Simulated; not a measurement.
# Electron transmission: linear Li chain; one bond stretched by 0.9 Å

The transmission of a linear Li chain; one bond stretched by 0.9 Å, at zero bias (PBE). The grey steps count the channels that the perfect lead has open at each energy, the most that could pass. Both spins are treated alike.

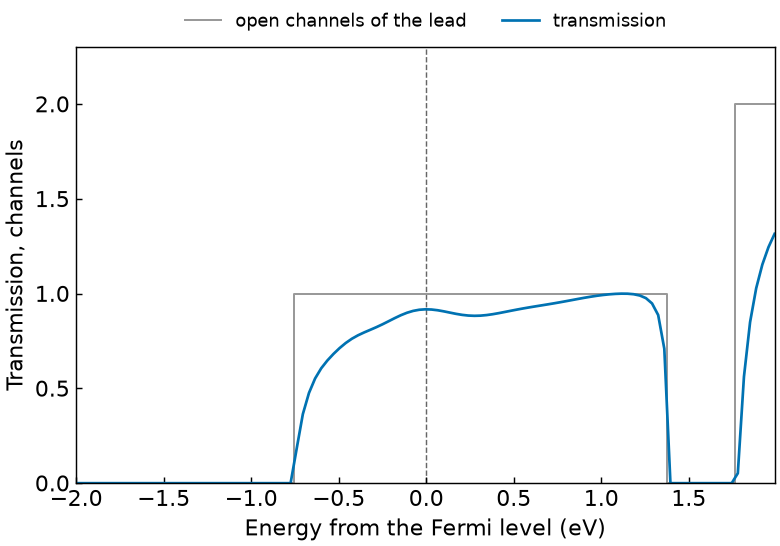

At the Fermi level the lead offers one channel for each spin, of which 0.917 gets through. That makes a conductance of 0.917 G₀ (G₀ = 2e²/h). From 0.8 to 1.3 eV over 95 % of what the lead offers passes. The leads are straight, evenly spaced chains, which a free chain of such atoms needn't be.

Unless a measurement is named, the values are calculated.

Measured cost: 25 s on 4 threads of Intel Xeon Platinum 8259CL at 2.50GHz (Skylake/Cascade Lake), shared host (SCF and transmission, PBE, Li, 14 atoms, k-mesh 1×1×3, cutoff 420 eV).
